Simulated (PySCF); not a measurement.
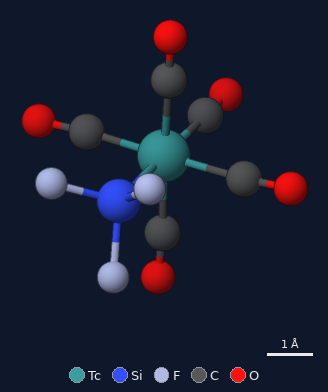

This is the input geometry for a relaxation of TcSiC5O5F3. Style: ball-and-stick. Shown from a free direction.

The start comes from GFN2-xTB. Its atoms were then displaced at random by about 0.03 Å.

Method: PySCF, PBE0-D3(BJ)/def2-SVP geometry optimisation, gas phase.

```xyz
15

Tc    0.0658   -0.0814   -0.5350
Si   -0.0327   -0.0077    1.9555
F    -1.0219    1.0657    2.6890
F     1.4599    0.2991    2.7427
F    -0.4825   -1.3476    2.7114
C    -0.0052    0.0025   -2.5092
O     0.0355   -0.0248   -3.6406
C     2.0148    0.0046   -0.4825
O     3.0980    0.0058   -0.3471
C    -1.9674    0.0033   -0.4327
O    -3.1206    0.0140   -0.3676
C     0.0374    1.9620   -0.4478
O    -0.0512    3.1249   -0.4342
C    -0.0512   -1.9605   -0.4481
O    -0.0113   -3.1363   -0.4098
```

Q: Predict the outcome.

A: After 13 geometry steps the energy has fallen by 19.3 kcal/mol. F3 moves most after the best rigid fit: 0.17 Å. By element the largest moves are F 0.17 Å, O 0.14 Å, Tc 0.09 Å, C 0.08 Å, Si 0.05 Å. Some distances before and after: Tc1–C14 1.885 → 1.989 Å, Si2–F4 1.715 → 1.622 Å, Tc1–C12 2.045 → 1.987 Å, Tc1–C10 2.038 → 1.987 Å. Among the angles between lasting bonds that change: C8–Tc1–C14 96.0° → 89.9°, Tc1–Si2–F3 119.5° → 113.5°, Si2–Tc1–C6 174.0° → 179.6°. Cost: 4.3 min on 2 threads of Intel(R) Xeon(R) 6975P-C, on a shared host.

History of the run:

| step | E − E(0), kcal/mol |
| --- | --- |
| 0 | 0.00 |
| 1 | -16.25 |
| 2 | -17.98 |
| 3 | -18.99 |
| 4 | -19.17 |
| 5 | -19.23 |
| 6 | -19.24 |
| 7 | -19.25 |
| 8 | -19.26 |
| 9 | -19.26 |
| 10 | -19.26 |
| 11 | -19.26 |
| 12 | -19.26 |
| 13 | -19.26 |

Final geometry:

```xyz
15

Tc    0.0053   -0.0122   -0.5527
Si   -0.0124    0.0024    1.9132
F    -0.9813    1.1389    2.5452
F     1.4334    0.2773    2.5941
F    -0.5161   -1.3812    2.5923
C     0.0112   -0.0117   -2.5375
O     0.0165   -0.0101   -3.6768
C     1.9891   -0.0073   -0.4078
O     3.1207   -0.0038   -0.3014
C    -1.9766   -0.0102   -0.4093
O    -3.1089   -0.0067   -0.3031
C    -0.0052    1.9698   -0.4060
O    -0.0165    3.1017   -0.2981
C     0.0044   -1.9957   -0.4076
O     0.0035   -3.1273   -0.3005
```

After the run, drawn alike:

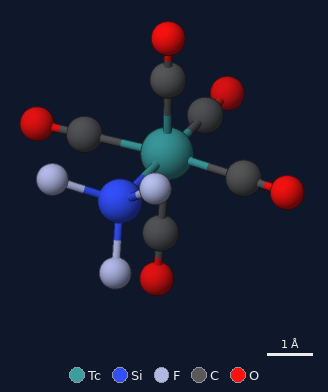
